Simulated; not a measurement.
C2H5BBrN (SMILES NB1CC1Br)

```yaml
atoms:
  - { symbol: N, position_ang: [-1.2911, -0.1422, 1.2975] }
  - { symbol: B, position_ang: [-0.2646, -0.2233, 0.3851] }
  - { symbol: C, position_ang: [0.8144, -1.0362, -0.3560] }
  - { symbol: C, position_ang: [0.5063, 0.4225, -0.7749] }
  - { symbol: Br, position_ang: [-0.3866, 0.7495, -2.4784] }
  - { symbol: H, position_ang: [-1.5491, -0.9054, 1.9133] }
  - { symbol: H, position_ang: [-1.8774, 0.6805, 1.3913] }
  - { symbol: H, position_ang: [0.4874, -1.8344, -1.0343] }
  - { symbol: H, position_ang: [1.8240, -1.2036, 0.0379] }
  - { symbol: H, position_ang: [1.3099, 1.1508, -0.6337] }
```

All numbers below come from RKS B3LYP-D4/def2-SVP.

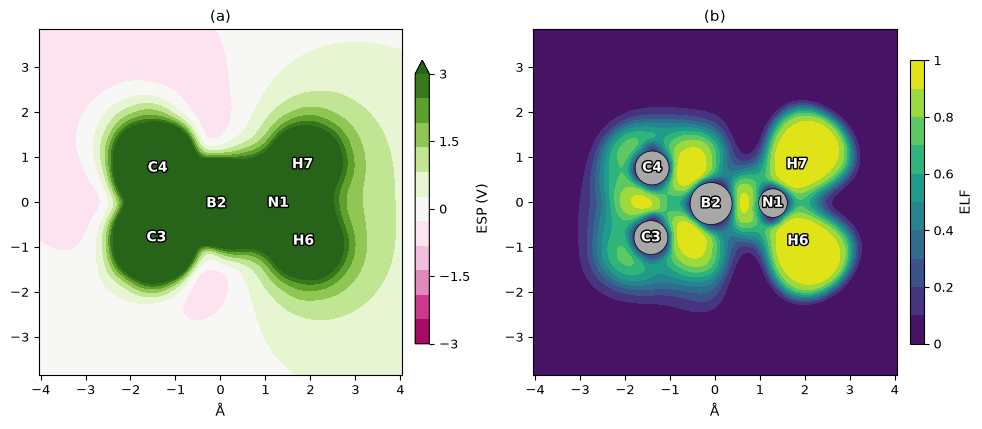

Figure 1. (a) molecular electrostatic potential; (b) ELF on the plane of atoms B2, N1 and H6. Grey discs cover the atomic cores in the ELF map.

Q: What do the fields say about this system?

A:
- Atoms in the plane: N, B, C and H.
- B–N (1.38 Å): the ELF peaks at about 0.95 between the atoms (a polar covalent bond).
- C–B (1.54 Å): the ELF peaks at about 0.90 between the atoms, as expected for a covalent bond.
- C–C (1.55 Å): the ELF peaks at about 0.90 between the atoms: localised, covalent bonding.
- N–H (1.01 Å): the ELF climbs to about 1 towards the hydrogen, as it does in any bond to H (an ordinary covalent bond to hydrogen).
- In this plane, outside the dense part of the molecule, the potential is most negative (−0.6 V) near C3.

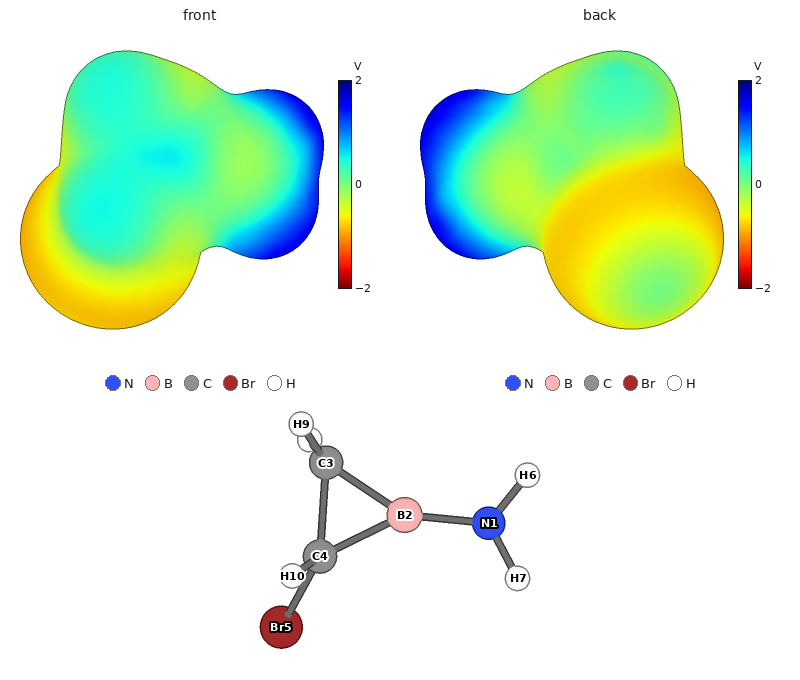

Figure 2. The molecular electrostatic potential painted on the density surface at 0.001 e/bohr³, seen from the front and from behind; the colour scale runs from red (negative) to blue (positive). The bare structure is drawn below in the same view.

Q: Which sites attract a positive test charge, and which a negative one?

A: A positive charge is drawn to the negative regions and a negative charge to the positive ones. The most negative region (about −0.9 V) lies over Br5, the most positive (about +1.6 V) over H6 and H7.

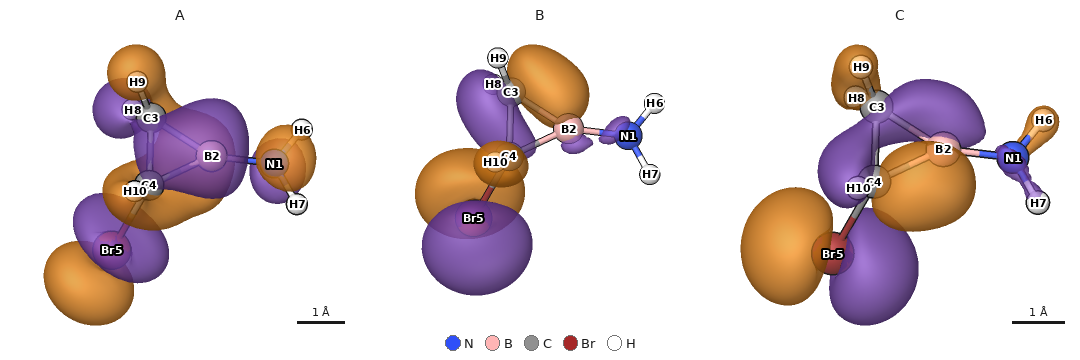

Figure 3. Three frontier orbitals at ±0.1 Å⁻³ᐟ² (orange and purple are the two phases), in no order.

Q: Which picture is the HOMO−1, the HOMO and the LUMO?

A: B is the HOMO−1 (−6.94 eV). It lies mainly on Br5 (about 65 %), C3 (about 15 %), C4 (about 5 %) and B2 (about 5 %). C is the HOMO (−6.40 eV). By Hirshfeld shares it lies mainly on Br5 (about 50 %), C4 (about 20 %), B2 (about 15 %) and C3 (about 10 %). A is the LUMO (−0.52 eV). It lies mainly on Br5 (about 25 %), B2 (about 25 %), C4 (about 20 %), N1 (about 10 %) and C3 (about 10 %).

Q: What is the HOMO–LUMO gap?

A: 5.88 eV between the orbital energies.

The B3LYP-D4/def2-SVP relaxation behind this (10 atoms in its input) took 46 s of wall time on 2 threads of Arm Neoverse V2, with a peak memory of 0.27 GiB. The command was `dft run input.yaml --threads 2 --pin off --max-ram 3072MiB --backend cpu --events-out ev --progress --plain --runs-dir out`. The host was shared, and the program was a development build.
